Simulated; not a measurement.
| atom | x (Å) | y (Å) | z (Å) |
| --- | --- | --- | --- |
| H | -1.2385 | 0.0879 | -1.9561 |
| C | 1.1770 | -1.1131 | 0.6444 |
| C | 1.2876 | 0.1635 | 1.0103 |
| H | 2.0821 | 0.4803 | 1.6813 |
| O | 0.5126 | 1.1916 | 0.6507 |
| H | -0.2056 | 0.8925 | 0.0413 |
| N | -1.5745 | 0.4803 | -1.0848 |
| H | 0.3970 | -1.4604 | -0.0230 |
| H | 1.8846 | -1.8391 | 1.0193 |
| H | -2.1125 | 1.3082 | -1.3114 |
| H | -2.2099 | -0.1919 | -0.6720 |

The product side of a reaction path; geometry: PBE0-D4/def2-TZVP.

Theory: RKS PBE0-D4/def2-TZVPP.

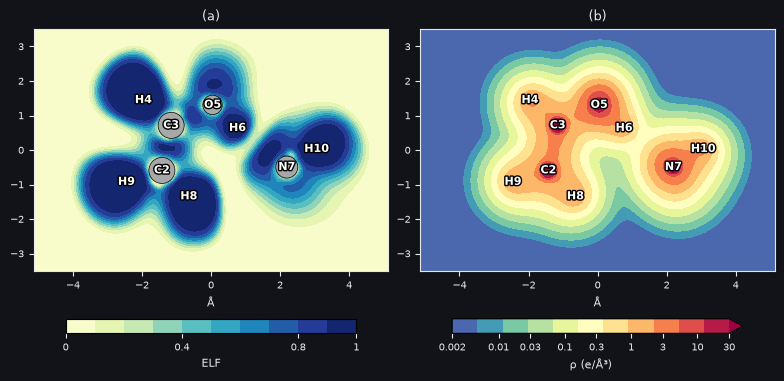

NH₃···C₂H₄O. (a) ELF; (b) electron density on the plane of atoms C3, C2 and H9. Grey discs cover the atomic cores in the ELF map.

Describe what can be read from this map.

The plane passes through C, H, O and N nuclei.
N7···H6 (1.82 Å): the density falls to about 0.28 e/Å³ on the way; the ELF dips to about 0.25 between them; a closed-shell contact with the geometry of a hydrogen bond.
C–C (1.33 Å): the density is about 2.4 e/Å³ at the midpoint; the ELF peaks at about 0.95 between the atoms (a multiple bond).
C–O (1.34 Å): the density is about 2.5 e/Å³ at the midpoint; the ELF peaks at about 0.85 between the atoms, as expected for a shared but strongly polarised pair.
O–H (0.99 Å): ρ is about 3.7 e/Å³ halfway; the ELF climbs to about 1 towards the hydrogen, as it does in any bond to H; an ordinary covalent bond to hydrogen.
N–H (1.01 Å): ρ is about 2.9 e/Å³ halfway; the ELF climbs to about 1 towards the hydrogen; a covalent bond by its length.
The ELF also peaks beside O5, away from the bonds: lone-pair regions.

Run time: the PBE0-D4/def2-TZVPP run behind this (11 atoms in its input) took 1.4 s of wall time on 4 threads of Arm Neoverse V2. Launch command: `dft run in.yaml --threads 4 --pin off --events-out ev --progress --plain --max-ram 9574MiB`. The host was shared, and the program was a development build.
